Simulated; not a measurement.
# Run report: CHF₃O₃S (charge −1), geometry relaxation

CHF₃O₃S, charge −1, multiplicity 2, computed with r2SCAN/def2-SVP, UKS.

The geometry comes from this level: PBE0-D4/def2-TZVP. Figures and captions count atoms from 1; the log counts them from 0 in places.

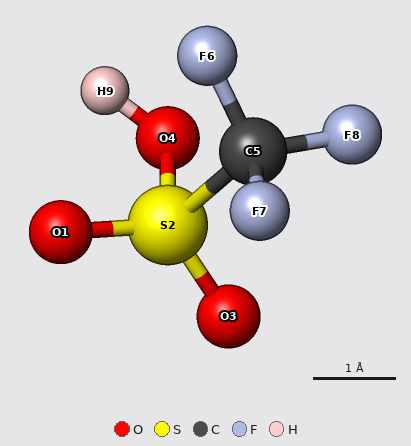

Fig. 1: The structure as given in the input (ball-and-stick view, seen at a tilt; atoms are numbered from 1 in the order of the input). Bond lengths as drawn: C–F 1.32 to 1.33 Å, C–S 1.85 Å, H–O 0.97 Å and O–S 1.41 to 1.58 Å.

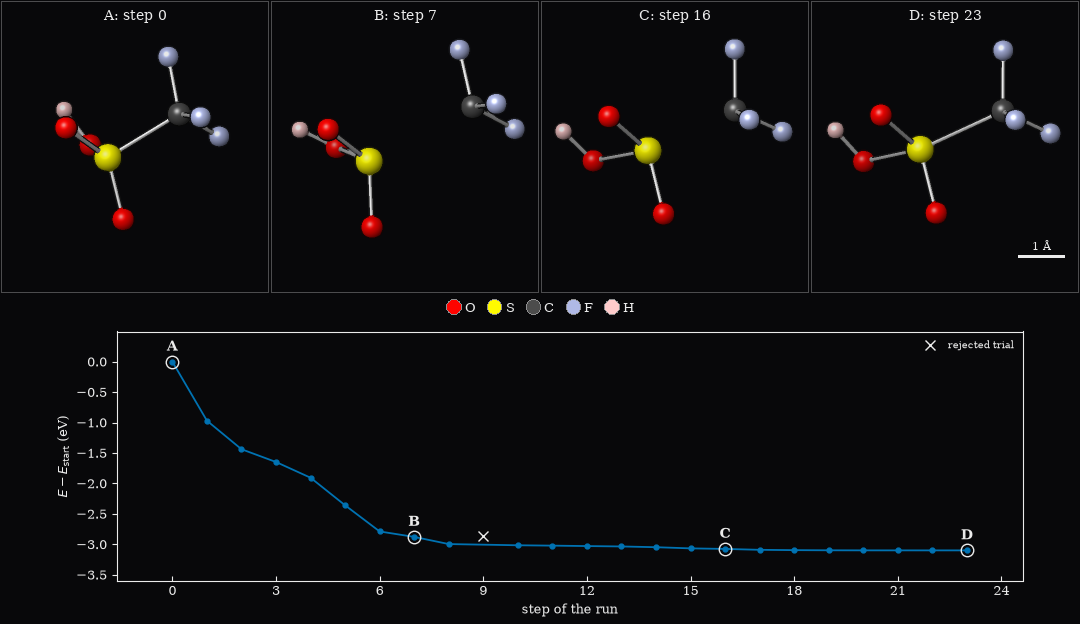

Fig. 2: Frames of the relaxation (ball-and-stick view, seen at a tilt) above the curves, on which the letters mark them (the first geometry is step 0 here and step 1 in the log).

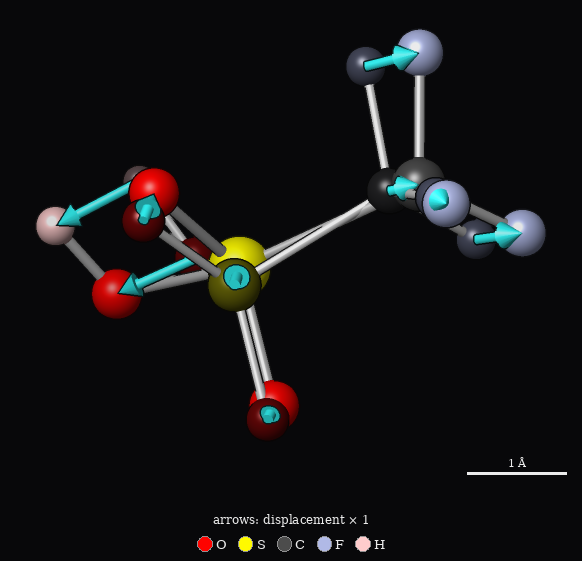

Fig. 3: Start (faint) and end (solid) with the displacements as teal arrows, at true length (ball-and-stick view, seen at a tilt). The two geometries are laid on each other by the best rigid fit. The atom that moves furthest after the best rigid fit is H9 (0.97 Å). Largest moves by element: H 0.97 Å, O 0.92 Å, F 0.64 Å, S 0.46 Å, C 0.36 Å. Among the contacts that change: S2–C5 1.848 → 2.132 Å, S2–O4 1.577 → 1.839 Å, O1–S2 1.422 → 1.503 Å, S2–O3 1.414 → 1.490 Å. Among the angles that change: O4–S2–C5 99.5° → 151.2°, S2–O4–H9 109.3° → 97.4°, O1–S2–C5 106.8° → 94.9°. After 23 geometry steps the energy has fallen by 3.099 eV. Largest force component: 5.5 eV/Å at the start, 0.0096 eV/Å at the end. The line search rejected the trial step at point 9 (counted from 0) and went back. (Atoms are counted from 1 in the order of the input.)

The input that produced these results follows, with the program's output.

## Input
```yaml
crystal:
  periodic: [false, false, false]
  atoms:
    - {symbol: O, position_ang: [1.462890, -0.581870, 0.985740]}
    - {symbol: S, position_ang: [0.298500, -0.778940, 0.194370]}
    - {symbol: O, position_ang: [0.144480, -1.837650, -0.729970]}
    - {symbol: O, position_ang: [-0.972740, -0.777950, 1.128120]}
    - {symbol: C, position_ang: [0.003130, 0.796730, -0.725230]}
    - {symbol: F, position_ang: [-0.076560, 1.801740, 0.138180]}
    - {symbol: F, position_ang: [1.014380, 1.004120, -1.547510]}
    - {symbol: F, position_ang: [-1.120920, 0.723830, -1.412290]}
    - {symbol: H, position_ang: [-0.753170, -0.350000, 1.968590]}
basis:
  gaussian:
    orbitals: def2-SVP
total_charge: -1
magnetization:
  spin_polarized: true
  initial_magnetization: 1
hamiltonian:
  xc: r2scan
relax: {}
```

Run as:
```bash
dft run in.yaml --threads 8 --pin off --max-ram 17400MiB --events-out events.jsonl --progress --plain --runs-dir runs
```

## Log
```
The last accepted step is kept in runs//last_step.txt (removed where the run ends without a failure and the disk answers)
Functional definition: r2SCAN
  name "r2SCAN"
  parameter k0 = 0.174
  parameter k1 = 0.065
  parameter a1 = 4.9479
  exchange = r2scan_x(k0 = k0, k1 = k1, a1 = a1)
  correlation = r2scan_c
1294 factors; their error is unknown
mean field evaluation 1: about -26140.8152 eV, gradient 5.7e1 eV
mean field evaluation 2: about -26078.2208 eV, gradient 1.4e2 eV
mean field evaluation 4: about -26148.5638 eV, gradient 2.5e1 eV
mean field evaluation 8: about -26152.8150 eV, gradient 1.3e0 eV
mean field evaluation 16: about -26152.7571 eV, gradient 6.7e-3 eV
mean field evaluation 32: about -26149.8550 eV, gradient 1.4e1 eV
mean field -26152.75711353 eV, -961.0960969466 hartree, gradient 9.8e-6 eV, S^2 0.751798; 5 other end points of the search recorded, 0 dependent functions left out
the calculation of the forces begins
reference -26152.75711990 eV, -961.0960971807 hartree; 38, 37 occupied and 83, 84 virtual orbitals, 1294 factors
relax step   1: F+E_penalty+E_count = -26152.75711353 eV  Δ(F+E_penalty+E_count) = +0.000e0 eV  max|allowed force component| = 5.496e0 eV/Å  Δτ_max = 0.0000 Å  (100 SCF iters, accepted)
these checks for a lower state are left out or cut short: starts, cluster_reference, orbital_swaps, neighbouring_geometries, increment
1294 factors; their error is unknown
mean field -26153.72626431 eV, -961.1317125811 hartree, gradient 2.0e-5 eV, S^2 0.753491; 0 other end points of the search recorded, 0 dependent functions left out
[... from here on the field's lines of each further geometry are left out, up to the last ...]
relax step   2: F+E_penalty+E_count = -26153.72626431 eV  Δ(F+E_penalty+E_count) = -9.692e-1 eV  max|allowed force component| = 2.548e0 eV/Å  Δτ_max = 0.1959 Å  (45 SCF iters, accepted)
relax step   3: F+E_penalty+E_count = -26154.19463753 eV  Δ(F+E_penalty+E_count) = -4.684e-1 eV  max|allowed force component| = 7.256e-1 eV/Å  Δτ_max = 0.1946 Å  (44 SCF iters, accepted)
relax step   4: F+E_penalty+E_count = -26154.40461193 eV  Δ(F+E_penalty+E_count) = -2.100e-1 eV  max|allowed force component| = 1.815e0 eV/Å  Δτ_max = 0.2000 Å  (44 SCF iters, accepted)
relax step   5: F+E_penalty+E_count = -26154.66282843 eV  Δ(F+E_penalty+E_count) = -2.582e-1 eV  max|allowed force component| = 3.359e0 eV/Å  Δτ_max = 0.1978 Å  (45 SCF iters, accepted)
relax step   6: F+E_penalty+E_count = -26155.11536251 eV  Δ(F+E_penalty+E_count) = -4.525e-1 eV  max|allowed force component| = 3.227e0 eV/Å  Δτ_max = 0.1964 Å  (45 SCF iters, accepted)
relax step   7: F+E_penalty+E_count = -26155.54510815 eV  Δ(F+E_penalty+E_count) = -4.297e-1 eV  max|allowed force component| = 1.731e0 eV/Å  Δτ_max = 0.1979 Å  (44 SCF iters, accepted)
relax step   8: F+E_penalty+E_count = -26155.63450445 eV  Δ(F+E_penalty+E_count) = -8.940e-2 eV  max|allowed force component| = 2.098e0 eV/Å  Δτ_max = 0.1952 Å  (44 SCF iters, accepted)
relax step   9: F+E_penalty+E_count = -26155.75213134 eV  Δ(F+E_penalty+E_count) = -1.176e-1 eV  max|allowed force component| = 7.716e-1 eV/Å  Δτ_max = 0.1251 Å  (39 SCF iters, accepted)
relax step  10: F+E_penalty+E_count = -26155.62341149 eV  Δ(F+E_penalty+E_count) = +1.287e-1 eV  max|allowed force component| = 1.964e0 eV/Å  Δτ_max = 0.1271 Å  (41 SCF iters, rejected (line search))
relax step  11: F+E_penalty+E_count = -26155.77204199 eV  Δ(F+E_penalty+E_count) = -1.991e-2 eV  max|allowed force component| = 2.720e-1 eV/Å  Δτ_max = 0.0519 Å  (38 SCF iters, accepted)
relax step  12: F+E_penalty+E_count = -26155.77786886 eV  Δ(F+E_penalty+E_count) = -5.827e-3 eV  max|allowed force component| = 1.876e-1 eV/Å  Δτ_max = 0.0975 Å  (38 SCF iters, accepted)
relax step  13: F+E_penalty+E_count = -26155.78507709 eV  Δ(F+E_penalty+E_count) = -7.208e-3 eV  max|allowed force component| = 2.077e-1 eV/Å  Δτ_max = 0.0785 Å  (39 SCF iters, accepted)
relax step  14: F+E_penalty+E_count = -26155.79137894 eV  Δ(F+E_penalty+E_count) = -6.302e-3 eV  max|allowed force component| = 5.732e-1 eV/Å  Δτ_max = 0.1951 Å  (46 SCF iters, accepted)
relax step  15: F+E_penalty+E_count = -26155.80364405 eV  Δ(F+E_penalty+E_count) = -1.227e-2 eV  max|allowed force component| = 2.989e-1 eV/Å  Δτ_max = 0.0409 Å  (40 SCF iters, accepted)
relax step  16: F+E_penalty+E_count = -26155.82286360 eV  Δ(F+E_penalty+E_count) = -1.922e-2 eV  max|allowed force component| = 2.960e-1 eV/Å  Δτ_max = 0.1791 Å  (46 SCF iters, accepted)
relax step  17: F+E_penalty+E_count = -26155.83196180 eV  Δ(F+E_penalty+E_count) = -9.098e-3 eV  max|allowed force component| = 5.113e-1 eV/Å  Δτ_max = 0.1971 Å  (44 SCF iters, accepted)
relax step  18: F+E_penalty+E_count = -26155.84660965 eV  Δ(F+E_penalty+E_count) = -1.465e-2 eV  max|allowed force component| = 2.313e-1 eV/Å  Δτ_max = 0.0344 Å  (40 SCF iters, accepted)
relax step  19: F+E_penalty+E_count = -26155.85191252 eV  Δ(F+E_penalty+E_count) = -5.303e-3 eV  max|allowed force component| = 1.716e-1 eV/Å  Δτ_max = 0.0286 Å  (40 SCF iters, accepted)
relax step  20: F+E_penalty+E_count = -26155.85445680 eV  Δ(F+E_penalty+E_count) = -2.544e-3 eV  max|allowed force component| = 8.471e-2 eV/Å  Δτ_max = 0.0329 Å  (41 SCF iters, accepted)
relax step  21: F+E_penalty+E_count = -26155.85551307 eV  Δ(F+E_penalty+E_count) = -1.056e-3 eV  max|allowed force component| = 4.665e-2 eV/Å  Δτ_max = 0.0201 Å  (40 SCF iters, accepted)
relax step  22: F+E_penalty+E_count = -26155.85577231 eV  Δ(F+E_penalty+E_count) = -2.592e-4 eV  max|allowed force component| = 1.351e-2 eV/Å  Δτ_max = 0.0103 Å  (41 SCF iters, accepted)
relax step  23: F+E_penalty+E_count = -26155.85590155 eV  Δ(F+E_penalty+E_count) = -1.292e-4 eV  max|allowed force component| = 1.616e-2 eV/Å  Δτ_max = 0.0110 Å  (39 SCF iters, accepted)
the calculation of the forces begins
reference -26155.85597375 eV, -961.2099779592 hartree; 38, 37 occupied and 83, 84 virtual orbitals, 1294 factors
relax step  24: F+E_penalty+E_count = -26155.85596826 eV  Δ(F+E_penalty+E_count) = -6.671e-5 eV  max|allowed force component| = 9.629e-3 eV/Å  Δτ_max = 0.0071 Å  (41 SCF iters, accepted)
1294 factors; their error is unknown
mean field evaluation 224: about -26153.8586 eV, gradient 2.2e1 eV
mean field -26155.85596826 eV, -961.2099777577 hartree, gradient 2.5e-5 eV, S^2 0.758733; 1 other end points of the search recorded, 0 dependent functions left out
the calculation of the forces begins
reference -26155.85597375 eV, -961.2099779592 hartree; 38, 37 occupied and 83, 84 virtual orbitals, 1294 factors
Total energy: -26155.85597375 eV, -961.2099779592 hartree
Atom 0 at     1.160763    -0.286167     1.125020 Å, force    -0.000829    -0.006044    -0.006834 eV/Å
Atom 1 at    -0.096745    -0.611419     0.368870 Å, force    -0.002223     0.009629     0.005695 eV/Å
Atom 2 at    -0.043625    -1.693382    -0.654056 Å, force     0.004330    -0.000952     0.002316 eV/Å
Atom 3 at    -0.997989    -1.475451     1.719719 Å, force     0.005168     0.001074     0.004935 eV/Å
Atom 4 at     0.099043     0.998975    -1.014078 Å, force     0.006835     0.000946    -0.003096 eV/Å
Atom 5 at     0.052348     2.187555    -0.364607 Å, force     0.000191    -0.003475    -0.002530 eV/Å
Atom 6 at     1.232441     1.006819    -1.748760 Å, force    -0.006671     0.001304     0.004993 eV/Å
Atom 7 at    -0.930549     1.002243    -1.892885 Å, force    -0.000616     0.000404    -0.000221 eV/Å
Atom 8 at    -0.475697    -1.129162     2.460779 Å, force    -0.006186    -0.002885    -0.005258 eV/Å
Dipole moment:    -0.112402     0.723742    -0.150197 e Å
```

## Trajectory as extended XYZ (Å, eV, eV/Å), 12 of the 24 frames kept, from step=1 to step=24
```
9
Properties=species:S:1:pos:R:3:forces:R:3 step=1 energy=-26152.75711
O     1.4629   -0.5819    0.9857    3.3095   0.3660   0.8859
S     0.2985   -0.7789    0.1944   -3.6089   1.9746   1.2684
O     0.1445   -1.8377   -0.7300    0.8021  -3.2224  -3.4883
O    -0.9727   -0.7780    1.1281   -1.7680  -2.1392  -3.2898
C     0.0031    0.7967   -0.7252    0.6213  -1.1381   1.4193
F    -0.0766    1.8017    0.1382    0.0194   0.6604   0.0231
F     1.0144    1.0041   -1.5475    1.0344   0.9782  -1.5399
F    -1.1209    0.7238   -1.4123   -0.7143   0.1303  -0.7746
H    -0.7532   -0.3500    1.9686    0.3044   2.3903   5.4959
9
Properties=species:S:1:pos:R:3:forces:R:3 step=3 energy=-26154.19464
O     1.4864   -0.5357    0.9349    0.1757  -0.2088   0.0359
S     0.2270   -0.7866    0.2093   -0.7256  -0.1378  -0.4961
O     0.1716   -1.8603   -0.8118    0.6421  -0.3427  -0.1820
O    -1.0154   -0.8795    1.2658    0.0919   0.3665   0.4653
C     0.0660    0.8117   -0.7874    0.1107   0.3049  -0.2591
F    -0.0291    1.8641    0.0474    0.0319   0.0390  -0.0690
F     1.0619    1.0931   -1.6763   -0.0583   0.0862  -0.0076
F    -1.0780    0.7595   -1.4966    0.0049   0.0833  -0.1184
H    -0.8905   -0.4661    2.3148   -0.2733  -0.1907   0.6312
9
Properties=species:S:1:pos:R:3:forces:R:3 step=5 energy=-26154.66283
O     1.4294   -0.5616    0.9422   -0.1765  -0.0115   0.0772
S     0.1446   -0.7952    0.2265    0.5832  -0.0734  -0.6406
O     0.1616   -1.9718   -0.7040   -0.0521   0.1626   0.4294
O    -1.0378   -0.8640    1.4404   -0.5246  -0.0081   3.3590
C     0.1042    0.9168   -0.9265    0.4093  -0.1847  -0.2323
F    -0.0405    1.9605   -0.0864   -0.0588   0.2213   0.0639
F     1.1197    1.2360   -1.7723    0.1292   0.2025  -0.1926
F    -1.0113    0.8538   -1.6784   -0.2426   0.1357  -0.2057
H    -0.8699   -0.7745    2.5586   -0.0671  -0.4445  -2.6583
9
Properties=species:S:1:pos:R:3:forces:R:3 step=7 energy=-26155.54511
O     1.3203   -0.6238    1.0781    0.7022   0.3378   0.5914
S     0.0589   -0.8640    0.3444    0.0455  -0.0973  -0.2178
O     0.1034   -2.1356   -0.4419   -0.5350  -0.0011   0.2698
O    -1.1171   -0.9713    1.6862   -0.1628  -0.5551   1.2239
C     0.1575    1.0971   -1.1457   -0.2104  -0.1304   0.3632
F    -0.0305    2.1023   -0.2623    0.0670   0.0836  -0.0155
F     1.1694    1.4751   -1.9528    0.2013   0.1080  -0.2401
F    -0.9566    1.0378   -1.9017   -0.0834   0.0498  -0.2436
H    -0.7054   -1.1177    2.5956   -0.0245   0.2046  -1.7314
9
Properties=species:S:1:pos:R:3:forces:R:3 step=9 energy=-26155.75213
O     1.3113   -0.7183    1.2204    0.3035   0.1404   0.3994
S     0.0833   -0.9785    0.4156   -0.2294   0.0727  -0.3172
O     0.0802   -2.3125   -0.2532   -0.1994  -0.0663   0.0495
O    -1.1545   -1.0734    1.7036   -0.4323  -0.0855  -0.7716
C     0.1300    1.2255   -1.2277   -0.1776  -0.0997   0.4565
F    -0.0298    2.2224   -0.3289    0.0399  -0.0820  -0.1569
F     1.1611    1.5679   -2.0222    0.1147   0.0823  -0.1587
F    -0.9791    1.1945   -1.9900   -0.0013   0.0558  -0.1016
H    -0.6025   -1.1276    2.4824    0.5820  -0.0176   0.6005
9
Properties=species:S:1:pos:R:3:forces:R:3 step=11 energy=-26155.77204
O     1.2934   -0.7019    1.2370   -0.1557   0.0569   0.0070
S     0.0645   -0.9817    0.4155    0.1814  -0.2720  -0.0549
O     0.0635   -2.3341   -0.2279   -0.0941   0.2405   0.0450
O    -1.1554   -1.1070    1.7038    0.0753  -0.0054  -0.0680
C     0.1229    1.2360   -1.2298   -0.0848  -0.0005   0.2708
F    -0.0329    2.2376   -0.3376    0.0087  -0.1066  -0.1412
F     1.1699    1.5639   -2.0146    0.0657   0.0213  -0.0615
F    -0.9727    1.2187   -2.0128   -0.0118   0.0396  -0.0286
H    -0.5533   -1.1315    2.4664    0.0154   0.0261   0.0313
9
Properties=species:S:1:pos:R:3:forces:R:3 step=14 energy=-26155.79138
O     1.1973   -0.5082    1.2133   -0.0336  -0.0481   0.0656
S    -0.0428   -0.8369    0.4335    0.0022  -0.1945  -0.3986
O     0.0340   -2.0542   -0.4321   -0.0391   0.3038   0.2482
O    -1.1226   -1.3330    1.7815    0.5732   0.1474   0.3169
C     0.1315    1.1363   -1.1777    0.0035   0.1430  -0.2448
F     0.0149    2.1958   -0.3533    0.0471   0.0067   0.0573
F     1.2139    1.3851   -1.9713   -0.1943  -0.1448   0.2176
F    -0.9488    1.1674   -1.9959    0.0862  -0.0898   0.0665
H    -0.4775   -1.1524    2.5019   -0.4451  -0.1236  -0.3287
9
Properties=species:S:1:pos:R:3:forces:R:3 step=16 energy=-26155.82286
O     1.1822   -0.4381    1.1931   -0.0971   0.0367  -0.0408
S    -0.0629   -0.7577    0.4146    0.2069   0.0454   0.0166
O     0.0404   -1.9051   -0.5289   -0.1228   0.0428   0.0850
O    -1.0819   -1.3889    1.7648    0.1641  -0.0066   0.1036
C     0.1073    1.0927   -1.1194    0.1682   0.0408  -0.1034
F     0.0392    2.2173   -0.3683    0.0330  -0.0824  -0.1087
F     1.2192    1.2123   -1.9007   -0.2960  -0.0186   0.2160
F    -0.9554    1.1218   -1.9585    0.0893  -0.0041   0.0528
H    -0.4880   -1.1543    2.5034   -0.1455  -0.0539  -0.2210
9
Properties=species:S:1:pos:R:3:forces:R:3 step=18 energy=-26155.84661
O     1.1621   -0.3307    1.1581   -0.1267   0.0960   0.0159
S    -0.0916   -0.6454    0.3910    0.2299  -0.1769  -0.1289
O     0.0122   -1.7406   -0.6169   -0.1583   0.1493   0.0835
O    -1.0396   -1.4460    1.7277    0.0935   0.0014   0.0975
C     0.0917    1.0287   -1.0376    0.2313   0.1502  -0.1200
F     0.0629    2.2216   -0.3870    0.0060  -0.1573  -0.0541
F     1.2191    1.0319   -1.7949   -0.1809   0.0084   0.1401
F    -0.9481    1.0424   -1.9029   -0.0086  -0.0290   0.0279
H    -0.4688   -1.1619    2.4626   -0.0862  -0.0421  -0.0619
9
Properties=species:S:1:pos:R:3:forces:R:3 step=20 energy=-26155.85446
O     1.1512   -0.2881    1.1412   -0.0202   0.0429   0.0356
S    -0.1021   -0.6113    0.3775    0.0847  -0.0166  -0.0145
O    -0.0221   -1.6961   -0.6397   -0.0638  -0.0291  -0.0417
O    -1.0184   -1.4615    1.7214    0.0025  -0.0143  -0.0113
C     0.0999    1.0071   -1.0227   -0.0473  -0.0450   0.0483
F     0.0635    2.1962   -0.3774   -0.0091   0.0498   0.0233
F     1.2256    1.0064   -1.7644    0.0615  -0.0063  -0.0457
F    -0.9374    1.0094   -1.8921   -0.0078   0.0064  -0.0183
H    -0.4603   -1.1621    2.4562   -0.0005   0.0121   0.0244
9
Properties=species:S:1:pos:R:3:forces:R:3 step=22 energy=-26155.85577
O     1.1534   -0.2776    1.1307    0.0013   0.0007  -0.0121
S    -0.1008   -0.6051    0.3697   -0.0049  -0.0135   0.0027
O    -0.0409   -1.6865   -0.6542   -0.0014  -0.0019   0.0091
O    -1.0019   -1.4736    1.7201    0.0113   0.0033   0.0006
C     0.0981    0.9976   -1.0143   -0.0030   0.0088   0.0032
F     0.0565    2.1881   -0.3685    0.0000   0.0053   0.0002
F     1.2317    0.9971   -1.7475    0.0031   0.0022  -0.0038
F    -0.9311    1.0035   -1.8940    0.0057  -0.0056   0.0068
H    -0.4650   -1.1434    2.4582   -0.0121   0.0006  -0.0068
9
Properties=species:S:1:pos:R:3:forces:R:3 step=24 energy=-26155.85597
O     1.1608   -0.2862    1.1250   -0.0008  -0.0060  -0.0068
S    -0.0967   -0.6114    0.3689   -0.0022   0.0096   0.0057
O    -0.0436   -1.6934   -0.6541    0.0043  -0.0010   0.0023
O    -0.9980   -1.4755    1.7197    0.0052   0.0011   0.0049
C     0.0990    0.9990   -1.0141    0.0068   0.0009  -0.0031
F     0.0523    2.1876   -0.3646    0.0002  -0.0035  -0.0025
F     1.2324    1.0068   -1.7488   -0.0067   0.0013   0.0050
F    -0.9305    1.0022   -1.8929   -0.0006   0.0004  -0.0002
H    -0.4757   -1.1292    2.4608   -0.0062  -0.0029  -0.0053
```

## Summary

```tsv
quantity	value
outcome	converged
total energy	−961.209978 hartree
basis functions	121
largest force	0.011 eV/Å
⟨S²⟩	0.759
SCF solution under orbital rotations	stable
hardware	8 threads of Arm Neoverse V2, 24 GiB of memory available, shared host
wall time	81 s (CPU time 10 min)
peak memory	0.33 GiB
```
